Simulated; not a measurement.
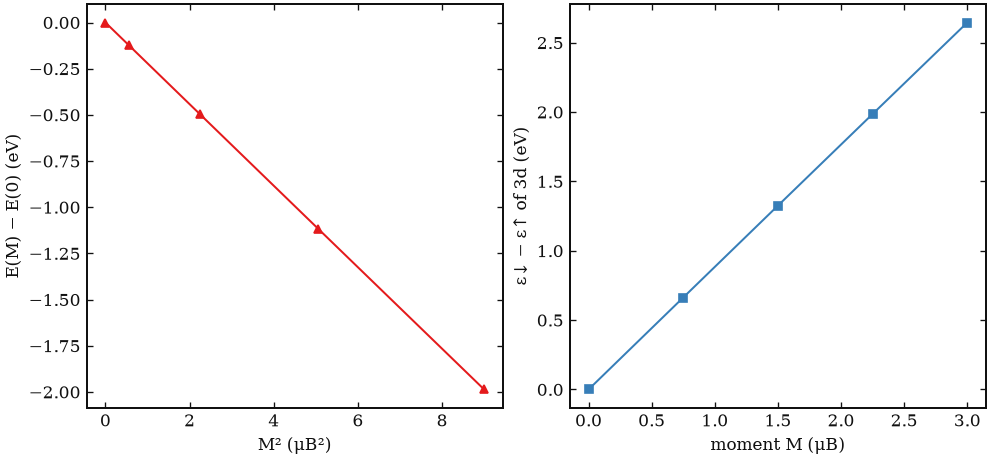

For V in [Ar] 3d3 4s2, the spin moment of the 3d shell is fixed at a series of values. Level of theory: non-relativistic Kohn-Sham, TPSS, spin-polarised, spherical densities, point nucleus. Computed with the in-house radial solver. The plot shows the energy and the exchange splitting.

> What is the spin-polarisation energy, and which exchange integral follows?

The energy falls with the moment, to −1.99 eV at M = 3 μB, the largest moment run, in line with Hund's first rule (at fractional spins the functional's fractional-spin error adds to the fall). A fit E = −I M²/4 gives an exchange integral I of about 0.88 eV, and the exchange splitting grows nearly in proportion to M, to 2.65 eV (0.88 eV per μB).

Cost: 5 timed runs behind this took 0.14 to 0.15 s of wall time each (median 0.14 s), on one thread (processor not recorded).
